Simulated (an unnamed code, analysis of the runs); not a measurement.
# Scatterers in a linear In chain, part 4 of 6

Wanted: T(E), conductance and thermopower of the chain with each of a few defects.

unnamed code; DFT PBE, plane waves, PAW; relaxation of a chain's period (the session's first sound run).

So far, transmission at the energy nearest the Fermi level, one spin: step 5 (transmission, 13 atoms, defect Li placed at the side …) 1.38. Also conductance of the lead as this run defines it (G₀): step 3 (bands of the perfect wire) 3.00.

### 7. Relaxing the junction, 14 atoms, defect CC set into the chain

This step: DFT PBE, plane waves, PAW; relaxation of a junction in a chain, ends held (unnamed code).

System of this step: linear In chain, CC set into the chain. The cell holds 14 atoms: 12 In and 2 C. Its edges and angles: a = 7.500 Å, b = 7.500 Å, c = 37.478 Å, α = 90.0°, β = 90.0°, γ = 90.0°. Regions: held atoms, 7 atoms (7 In); free atoms, 7 atoms (5 In and 2 C). Vacuum lies along a and b. The structure's axis is c.

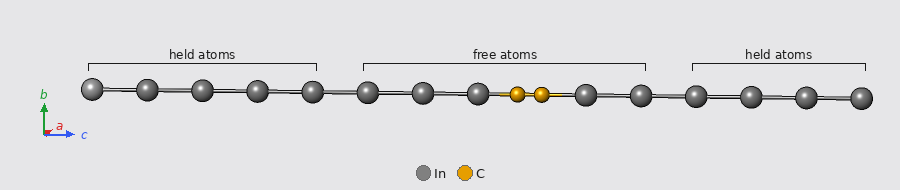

The cell of this step (indium grey, carbon orange). Some periodic images of atoms are drawn too.

7 atoms at the defect are free to relax, while 7 stay where the perfect chain has them, so that the ends still repeat as a lead.

Input file input.yaml:

```yaml
crystal:
  lattice:
    - [7.5, 0.0, 0.0]
    - [0.0, 7.5, 0.0]
    - [0.0, 0.0, 37.4780662114]
  atoms:
    - { symbol: In, position: [0.5, 0.5, 0.0] }
    - { symbol: In, position: [0.5, 0.5, 0.077172396] }
    - { symbol: In, position: [0.5, 0.5, 0.154344793] }
    - { symbol: In, position: [0.5, 0.5, 0.231517189] }
    - { symbol: In, position: [0.5, 0.5, 0.308689586] }
    - { symbol: In, position: [0.5, 0.5, 0.385861982] }
    - { symbol: In, position: [0.5, 0.5, 0.463034379] }
    - { symbol: In, position: [0.5, 0.5, 0.614138018] }
    - { symbol: In, position: [0.5, 0.5, 0.691310414] }
    - { symbol: In, position: [0.5, 0.5, 0.768482811] }
    - { symbol: In, position: [0.5, 0.5, 0.845655207] }
    - { symbol: In, position: [0.5, 0.5, 0.922827604] }
    - { symbol: C, position: [0.5, 0.5, 0.518293366] }
    - { symbol: C, position: [0.5, 0.5, 0.552179853] }
kpoints:
  mp_grid: { grid: [1, 1, 2] }
scf:
  occupations: { method: fermi_dirac, width: 0.05 }
hamiltonian:
  xc: pbe
relax:
  constraints: [{ sites: [0, 1, 2, 3, 9, 10, 11] }]
  f_tol: 0.03
  max_steps: 40
```

Command:

```console
> dft run input.yaml --threads 4 --pin off --max-ram 8192MiB --backend cpu --events-out ev --progress --plain --runs-dir out
```

Numbers of over 12 decimals in the logs are rounded to 6 here.

Output:

```text
[...]
Crystal: 14 atoms, lattice volume = 2108.141 Å³
Basis set: ecut = 420 eV, 41205 PW (Γ), exchange–correlation on 108×108×512 points (8 copies of the dense FFT grid, shifted against one another)
Bands: 99, of which v1, the nominal top of the filled ones, is band 82 counted from 1 (81 counted from 0)
Symmetry: 8 space group operations
[...]
k-points: 2
[...]
SCF iter   1: F=—  HF=-67657.903274 eV  |F-HF|=—  |Δ(HF+E_count)|=         —  Δρ=3.47e-3  dr2=1.65e1  ethr=1.77e-3  ⟨swp⟩=5.5  Hψ=687  notcnv=0
[...]
SCF iter  10: F=-67657.544250 eV  HF=-67657.544262 eV  |F-HF|=1.29e-5  |Δ(HF+E_count)|=   5.33e-6  Δρ=1.36e-5  dr2=1.69e-5  ethr=1.37e-8  ⟨swp⟩=5.0  Hψ=601  notcnv=0
SCF 1 converged in 10 iterations: F = -67657.544250 eV  dr2 = 1.69e-5
[...]
relax step   1: F+E_penalty+E_count = -67657.54424958 eV  Δ(F+E_penalty+E_count) = +0.000e0 eV  max|allowed force component| = 2.438e0 eV/Å  Δτ_max = 0.0000 Å  (10 SCF iters, dr2 threshold 2.25e-5 eV, accepted)
[...]
SCF iter   7: F=-67657.714638 eV  HF=-67657.714701 eV  |F-HF|=6.30e-5  |Δ(HF+E_count)|=   7.20e-6  Δρ=2.96e-5  dr2=8.01e-5  ethr=6.10e-8  ⟨swp⟩=3.0  Hψ=637  notcnv=0
SCF 2 converged in 7 iterations: F = -67657.714638 eV  dr2 = 8.01e-5
relax step   2: F+E_penalty+E_count = -67657.71463839 eV  Δ(F+E_penalty+E_count) = -1.704e-1 eV  max|allowed force component| = 6.565e-1 eV/Å  Δτ_max = 0.1326 Å  (7 SCF iters, dr2 threshold 1.00e-4 eV, accepted)
SCF iter   1: F=—  HF=-67657.724243 eV  |F-HF|=—  |Δ(HF+E_count)|=         —  Δρ=3.96e-4  dr2=2.27e-2  ethr=3.52e-4  ⟨swp⟩=3.0  Hψ=327  notcnv=0  defer=2
[...]
SCF iter   5: F=-67657.722452 eV  HF=-67657.722474 eV  |F-HF|=2.15e-5  |Δ(HF+E_count)|=   2.08e-6  Δρ=2.13e-5  dr2=2.65e-5  ethr=1.64e-8  ⟨swp⟩=4.0  Hψ=791  notcnv=0
SCF 3 converged in 5 iterations: F = -67657.722452 eV  dr2 = 2.65e-5
relax step   3: F+E_penalty+E_count = -67657.72245243 eV  Δ(F+E_penalty+E_count) = -7.814e-3 eV  max|allowed force component| = 6.947e-2 eV/Å  Δτ_max = 0.0269 Å  (5 SCF iters, dr2 threshold 2.69e-5 eV, accepted)
SCF iter   1: F=—  HF=-67657.723424 eV  |F-HF|=—  |Δ(HF+E_count)|=         —  Δρ=1.15e-4  dr2=4.97e-3  ethr=1.05e-5  ⟨swp⟩=2.0  Hψ=318  notcnv=0  defer=2
[...]
SCF iter   8: F=-67657.723049 eV  HF=-67657.723049 eV  |F-HF|=4.68e-8  |Δ(HF+E_count)|=   1.29e-8  Δρ=6.72e-7  dr2=5.97e-8  ethr=6.10e-11  ⟨swp⟩=5.0  Hψ=592  notcnv=0
SCF 4 converged in 8 iterations: F = -67657.723049 eV  dr2 = 5.97e-8
relax step   4: F+E_penalty+E_count = -67657.72304878 eV  Δ(F+E_penalty+E_count) = -5.963e-4 eV  max|allowed force component| = 2.761e-2 eV/Å  Δτ_max = 0.0084 Å  (8 SCF iters, accepted)
SCF converged after 8 iterations
Free energy (F): -67657.723049 eV
[...]
Internal energy: -67657.476656 eV  (E = F + TS)
E sigma→0 (E₀):  -67657.599852 eV
Entropy (-TS):   -0.246393 eV (-17.599 meV/atom)
Fermi energy:    -1.212567 eV
[...]
--- Forces (eV/Å), atoms counted from 1 ---
  atom   1  In     0.00000000     0.00000000     0.04296562
  atom   2  In     0.00000000     0.00000000    -0.06858915
  atom   3  In    -0.00000000     0.00000000    -0.13069740
  atom   4  In     0.00000000     0.00000000    -0.15722078
  atom   5  In     0.00000000     0.00000000    -0.01531072
  atom   6  In     0.00000000     0.00000000    -0.02455354
  atom   7  In    -0.00000000     0.00000000     0.02402965
  atom   8  In     0.00000000     0.00000000    -0.00166249
  atom   9  In     0.00000000     0.00000000    -0.00785797
  atom  10  In     0.00000000     0.00000000     0.06120036
  atom  11  In    -0.00000000     0.00000000     0.14057675
  atom  12  In     0.00000000     0.00000000     0.12194159
  atom  13  C     -0.00000000     0.00000000    -0.01243231
  atom  14  C     -0.00000000     0.00000000     0.02760971
  max |Σ_I F_I| component: 6.89e-7 eV/Å
--- Relaxed structure (4 steps of the walk, 4 accepted, 0 SCFs on fresh bases) ---
  F+E_penalty+E_count = -67657.72304878 eV   max|allowed force component| = 2.761e-2 eV/Å
  atoms:
    - { symbol: In, position: [0.5, 0.5, 0.0] }
    - { symbol: In, position: [0.5, 0.5, 0.077172396] }
    - { symbol: In, position: [0.5, 0.5, 0.154344793] }
    - { symbol: In, position: [0.5, 0.5, 0.231517189] }
    - { symbol: In, position: [0.5, 0.5, 0.308382] }
    - { symbol: In, position: [0.5, 0.5, 0.385879] }
    - { symbol: In, position: [0.5, 0.5, 0.464106] }
    - { symbol: In, position: [0.5, 0.5, 0.611055] }
    - { symbol: In, position: [0.5, 0.5, 0.690521] }
    - { symbol: In, position: [0.5, 0.5, 0.768482811] }
    - { symbol: In, position: [0.5, 0.5, 0.845655207] }
    - { symbol: In, position: [0.5, 0.5, 0.922828] }
    - { symbol: C, position: [0.5, 0.5, 0.520909] }
    - { symbol: C, position: [0.5, 0.5, 0.554064] }
```

Run time: 22 s. Hardware: 4 threads of Intel Xeon Platinum 8488C (Sapphire Rapids), shared host; peak memory 2.6 GiB; 79 s of CPU time.

Relaxation path:

| step | energy less that of the first step (eV) | largest force component (eV/Å) |
| --- | --- | --- |
| 1 | 0.0000 | 2.4380 |
| 2 | -0.1704 | 0.6565 |
| 3 | -0.1782 | 0.0695 |
| 4 | -0.1788 | 0.0276 |

The run keeps the 8 symmetry operations that it works with, so distortions that break them were not tested.

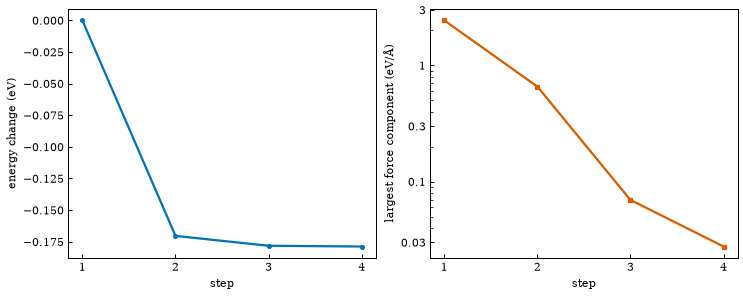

Energy and largest force along the relaxation.

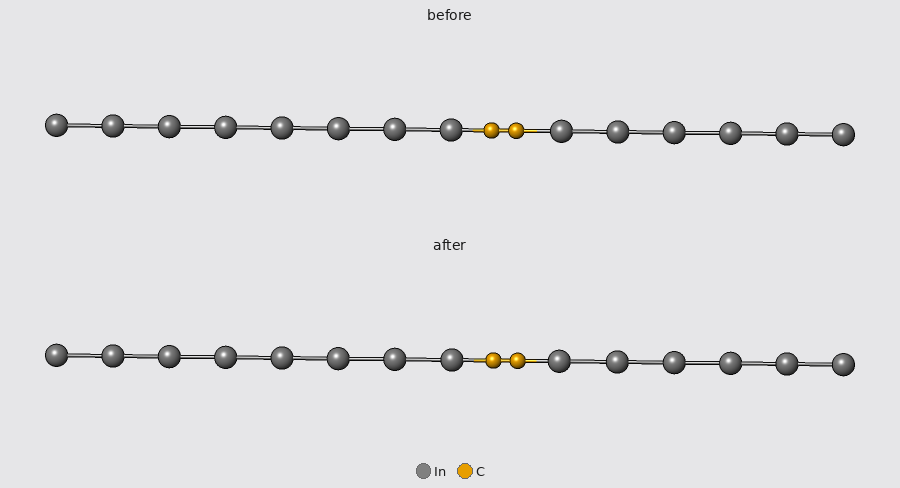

Before and after, at one scale.

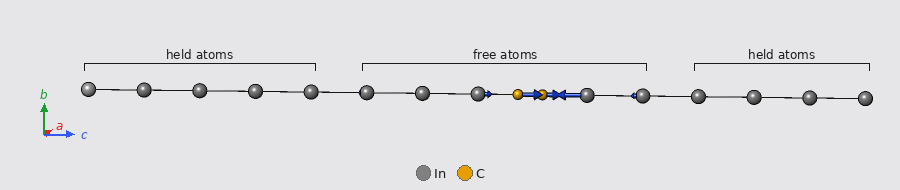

Displacements in the relaxation, exaggerated; the longest in the cell stands for 0.12 Å. Some periodic images of atoms are drawn too.

The atoms that moved most (Å):

| atom | dx | dy | dz | length |
| --- | --- | --- | --- | --- |
| In8 | 0.000 | 0.000 | -0.116 | 0.116 |
| C13 | 0.000 | 0.000 | 0.098 | 0.098 |
| C14 | 0.000 | 0.000 | 0.071 | 0.071 |
| In7 | 0.000 | 0.000 | 0.040 | 0.040 |
| In9 | 0.000 | 0.000 | -0.030 | 0.030 |
| In5 | 0.000 | 0.000 | -0.012 | 0.012 |

This step gave:

```
energy at zero smearing : -67657.5999 eV
```

The largest force component on a free atom ends at 0.028 eV/Å, under the limit of 0.03. The first C ends nearest to C at 1.24 Å and In at 2.13 Å.

### 8. Transmission, 14 atoms, defect CC set into the chain

This step: DFT PBE, plane waves, PAW; transmission of a junction in a chain (unnamed code).

The transmission is computed for this geometry in the same way.

Input file input.yaml:

```yaml
crystal:
  lattice:
    - [7.5, 0.0, 0.0]
    - [0.0, 7.5, 0.0]
    - [0.0, 0.0, 37.4780662114]
  atoms:
    - { symbol: In, position: [0.5, 0.5, 0.0] }
    - { symbol: In, position: [0.5, 0.5, 0.077172396] }
    - { symbol: In, position: [0.5, 0.5, 0.154344793] }
    - { symbol: In, position: [0.5, 0.5, 0.231517189] }
    - { symbol: In, position: [0.5, 0.5, 0.3083822088] }
    - { symbol: In, position: [0.5, 0.5, 0.3858788772] }
    - { symbol: In, position: [0.5, 0.5, 0.4641060481] }
    - { symbol: In, position: [0.5, 0.5, 0.6110549905] }
    - { symbol: In, position: [0.5, 0.5, 0.6905206003] }
    - { symbol: In, position: [0.5, 0.5, 0.768482811] }
    - { symbol: In, position: [0.5, 0.5, 0.845655207] }
    - { symbol: In, position: [0.5, 0.5, 0.922827604] }
    - { symbol: C, position: [0.5, 0.5, 0.5209090513] }
    - { symbol: C, position: [0.5, 0.5, 0.5540643788] }
kpoints:
  mp_grid: { grid: [1, 1, 4] }
scf:
  occupations: { method: fermi_dirac, width: 0.05 }
hamiltonian:
  xc: pbe
output:
  transmission:
    e_range: [-2, 2]
    de: 0.035
    kmesh: [1, 1]
    reduced_basis: true
    leads: [[11, 0]]
  dos: { projected: true, e_range: [-4, 3] }
  write_potential: true
  write_density: true
  volumetric_format: npy
```

Output:

```text
[...]
Crystal: 14 atoms, lattice volume = 2108.141 Å³
Basis set: ecut = 420 eV, 41205 PW (Γ)
Bands: 99, of which v1, the nominal top of the filled ones, is band 82 counted from 1 (81 counted from 0)
Symmetry: 8 space group operations
[...]
k-points: 3 of 4 (time reversal used)
[...]
SCF iter   1: F=—  HF=-67658.051837 eV  |F-HF|=—  |Δ(HF+E_count)|=         —  Δρ=3.32e-3  dr2=1.45e1  ethr=1.77e-3  ⟨swp⟩=5.3  Hψ=1027  notcnv=0
[...]
SCF iter  13: F=-67657.726390 eV  HF=-67657.726390 eV  |F-HF|=3.37e-8  |Δ(HF+E_count)|=   5.44e-9  Δρ=7.84e-7  dr2=4.62e-8  ethr=6.10e-11  ⟨swp⟩=12.3  Hψ=709  notcnv=0
SCF 1 converged in 13 iterations: F = -67657.726390 eV  dr2 = 4.62e-8
[...]
transmission: 47 of 282 steps passed
transmission: 94 of 282 steps passed
[...]
transmission: 282 of 282 steps passed
[...]
SCF converged after 13 iterations
Free energy (F): -67657.726390 eV
[...]
Internal energy: -67657.480477 eV  (E = F + TS)
E sigma→0 (E₀):  -67657.603433 eV
Entropy (-TS):   -0.245913 eV (-17.565 meV/atom)
Fermi energy:    -1.211936 eV
[...]
--- Band table (eV) ---
  k-point 0: bands = [... 78 lower, -1.3576, -1.3576, -1.3064, -1.3064, -1.1023, -1.1023, -1.0053, -1.0053, ... 13 higher]
  k-point 1: bands = [... 78 lower, -1.3656, -1.3656, -1.2849, -1.2849, -1.1498, -1.1498, -0.9453, -0.9453, ... 13 higher]
  k-point 2: bands = [... 78 lower, -1.3713, -1.3713, -1.2561, -1.2561, -1.1928, -1.1928, -0.8811, -0.8811, ... 13 higher]
--- Transmission ---
  basis      : 497 plane waves across, 47 finite elements along
  points     : 1, standing for a mesh of 1 x 1
[...]
filled         : 9.0 meV over the level at which it is neutral
    channels       : 3.000000e0 a spin
[...]
junction   : crystal 0 to crystal 0, 1.45 to 36.03 Å
    transmission   : 1.189285e0 a spin
[...]
conductance    : 1.5899e14 S/m² at 300 K (1.5874e14 on every other energy)
[...]
resistance     : 3.8691e-3 Ω µm² beyond half of each lead's own
```

Elapsed: 41 s, on 4 threads; peak memory 2.7 GiB; 2.5 min of CPU time.

Numbers from this step:

- energy at zero smearing: -67657.6034 eV
- transmission at the energy nearest the Fermi level, one spin: 1.189
- step of the lead's Hamiltonian: 11.7 meV
- conductance of the junction: 1.154 G₀

Table of transmission, one spin by energy, zero at the Fermi level:

| energy (eV) | transmission, one spin |
| --- | --- |
| -2.0000 | 0.232 |
| -1.7550 | 0 |
| -1.5100 | 0 |
| -1.2650 | 0.00517 |
| -0.9850 | 0.0567 |
| -0.7400 | 0.0697 |
| -0.4950 | 0.0739 |
| -0.2500 | 0.0740 |
| -0.0050 | 1.19 |
| 0.2400 | 1.12 |
| 0.4850 | 1.16 |
| 0.7650 | 1.30 |
| 1.0100 | 1.41 |
| 1.2550 | 1.50 |
| 1.5000 | 1.55 |
| 1.6050 | 1.56 |
| 1.7450 | 1.54 |

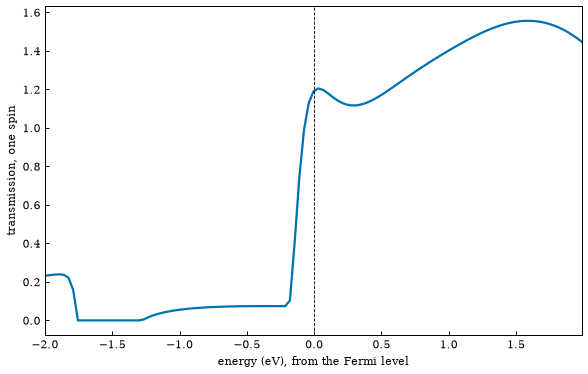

Transmission, one spin, plotted against energy.

Table of open channels of the lead, one spin by energy, zero at the Fermi level:

| energy (eV) | open channels of the lead, one spin |
| --- | --- |
| -2.0000 | 1 |
| -1.7550 | 0 |
| -1.5100 | 0 |
| -1.2650 | 1 |
| -0.9850 | 1 |
| -0.7400 | 1 |
| -0.4950 | 1 |
| -0.2500 | 1 |
| -0.0050 | 3 |
| 0.2400 | 3 |
| 0.4850 | 3 |
| 0.7650 | 3 |
| 1.0100 | 3 |
| 1.2550 | 3 |
| 1.5000 | 3 |
| 1.7450 | 3 |

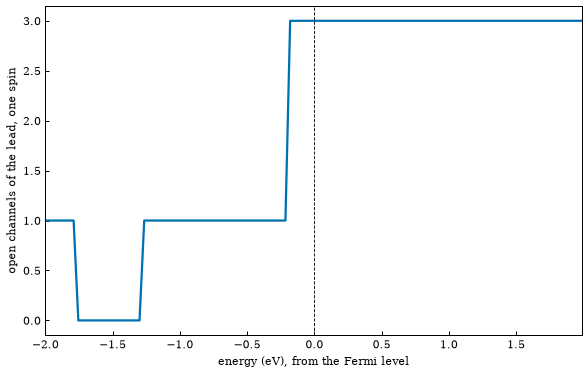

Open channels of the lead, one spin, plotted against energy.

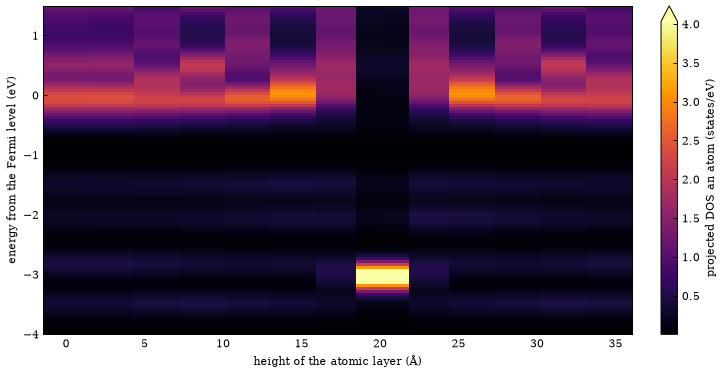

Projected DOS an atom over height of the atomic layer and energy from the Fermi level. Layers: In In In In In In In C C In In In In In (hydrogen named only where alone); broadened by a Gaussian of 0.15 eV, since few k-points sample the long cell.

The conductance is 1.15 G₀, with 3 channels a spin open in the lead. The lead's Hamiltonian steps by 11.7 meV, which the program lets pass, though it counts in the error estimate.

### 9. Conductance and thermopower from T(E), 14 atoms

This step: Landauer integrals over the computed T(E), interpolated linearly between its energies (analysis of the runs above).

Numbers from this step:

```yaml
conductance_at_300_k_interpolated_from_t_e: 1.150 G₀
thermopower_at_300_k: -10.13 μV/K
lorenz_number_over_l0: 0.8881
```

T(E) held rigid; rough near sharp steps of T(E). The conductance at 300 K by shift of the leads' level:

| shift of the leads' level (eV) | conductance at 300 K (G₀) |
| --- | --- |
| -1.25 | 0.0119 |
| -1.00 | 0.0549 |
| -0.75 | 0.0692 |
| -0.50 | 0.0738 |
| -0.25 | 0.0920 |
| 0.00 | 1.15 |
| 0.25 | 1.12 |
| 0.50 | 1.17 |
| 0.75 | 1.29 |
| 1.00 | 1.40 |
| 1.25 | 1.49 |
| 1.50 | 1.55 |

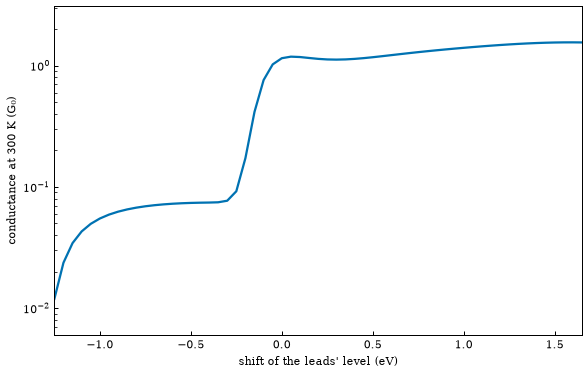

Conductance at 300 K, plotted against shift of the leads' level.

T(E) held rigid; rough near sharp steps of T(E). Thermopower at 300 K against shift of the leads' level:

| shift of the leads' level (eV) | thermopower at 300 K (μV/K) |
| --- | --- |
| -1.2 | -69.5 |
| -1.0 | -12.7 |
| -0.8 | -4.35 |
| -0.6 | -1.55 |
| -0.4 | -0.772 |
| -0.2 | -133 |
| 0.0 | -10.1 |
| 0.2 | 2.03 |
| 0.4 | -1.78 |
| 0.6 | -2.90 |
| 0.8 | -2.56 |
| 1.0 | -2.15 |
| 1.2 | -1.71 |
| 1.4 | -0.975 |
| 1.6 | 0.0769 |

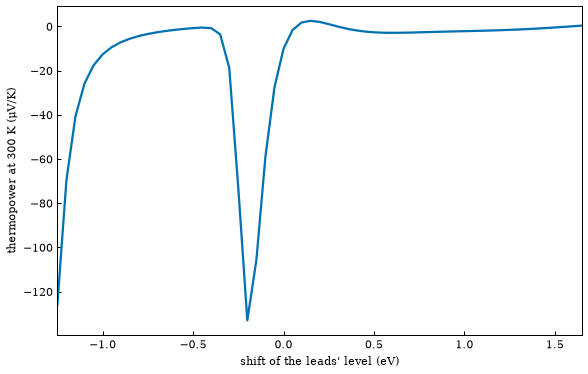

Thermopower at 300 K, plotted against shift of the leads' level.

The two levels move by half the bias each and T(E) is held rigid. Current from the zero-bias T(E) against bias:

| bias (V) | current from the zero-bias T(E) (μA) |
| --- | --- |
| 0.000 | 0 |
| 0.100 | 8.79 |
| 0.200 | 16.9 |
| 0.300 | 23.7 |
| 0.400 | 29.2 |
| 0.500 | 34.0 |
| 0.600 | 38.7 |
| 0.700 | 43.3 |
| 0.800 | 48.0 |
| 0.900 | 52.7 |
| 1.000 | 57.5 |
| 1.100 | 62.4 |
| 1.200 | 67.3 |
| 1.300 | 72.4 |
| 1.400 | 77.5 |
| 1.500 | 82.8 |
| 1.600 | 88.1 |
| 1.700 | 93.5 |
| 1.800 | 98.9 |
| 1.900 | 104 |
| 2.000 | 110 |

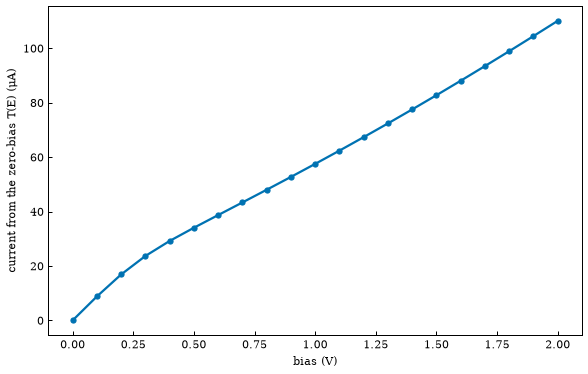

Current from the zero-bias T(E), plotted against bias.

The thermopower is -10.1 μV/K. The Lorenz ratio is 0.89, where the Wiedemann-Franz law gives 1. Moving the level by up to 0.1 eV either way gives -59 to 1.8 μV/K.

[end of part 4 of 6]

[Logs are printed without paths, hosts, clocks, repeated set-up lines and the standing remarks that a program may print on its own settings, such as how far it seeks lower states.]

[Hosts, paths, dates, database ids (printed as entryN), source tags and the programs' standing remarks are cut or masked in the printed files.]
